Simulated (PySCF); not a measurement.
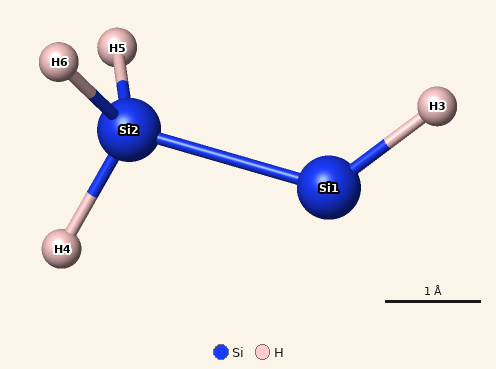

*The structure as given in the input (ball-and-stick view, seen at a tilt; atoms are numbered from 1 in the order of the input).*

Bond lengths as drawn: H–Si 1.47 Å and Si–Si 2.25 Å.

## Single-point calculation, with input and output: Si2H4

- system: Si2H4, multiplicity 3, SMILES [SiH][SiH3]
- method: B2PLYP/STO-6G, UKS (PySCF 2.14.0)

The geometry comes from this level: GFN2-xTB.

The input (calc.py):
```python
from pyscf import gto, dft, mp

mol = gto.M(
    atom='''
Si     0.322720    -1.575880     0.287350
Si    -0.300130     0.523270    -0.245660
H      1.427930    -2.017820     1.155760
H     -1.456530     0.376070    -1.136010
H      0.714920     1.325330    -0.951090
H     -0.708920     1.369020     0.889660
''',
    charge=0,
    spin=2,
    verbose=3,
    basis='sto-6g',
    max_memory=1860,
)

mf = dft.UKS(mol)
mf.xc = '0.53*HF + 0.47*B88, 0.73*LYP'
mf.conv_tol = 1e-10
mf.grids.level = 5
mf.kernel()
if not mf.converged:
    mf = mf.newton().run(mf.mo_coeff, mf.mo_occ)

pt = mp.MP2(mf, frozen=10).run()
etot = mf.e_tot + 0.27 * pt.e_corr
print('PT2 part  %.8f' % (0.27 * pt.e_corr))
print(f'total energy: {etot:.8f} hartree')
```

Launch command:
```bash
OMP_NUM_THREADS=1 python calc.py
```

What the program printed:
```
WARN: HOMO -0.0340876965905698 >= LUMO -0.119791221312063

converged SCF energy = -578.824038818319  <S^2> = 2.0019612  2S+1 = 3.0013072
E(UMP2) = -578.899672647549  E_corr = -0.075633829229645
E(SCS-UMP2) = -578.911929900401  E_corr = -0.0878910820816054
PT2 part  -0.02042113
total energy: -578.84445995 hartree
```

Summary:

- outcome: converged
- total energy: −578.844460 hartree
- SCF energy: −578.824039 hartree
- basis functions: 22
- ⟨S²⟩: 2.002
- dipole moment: 0.70 D
- hardware: 1 thread of Arm Neoverse V1, 24 GiB of memory available, shared host
- wall time: 6.9 s
- peak memory: 0.21 GiB
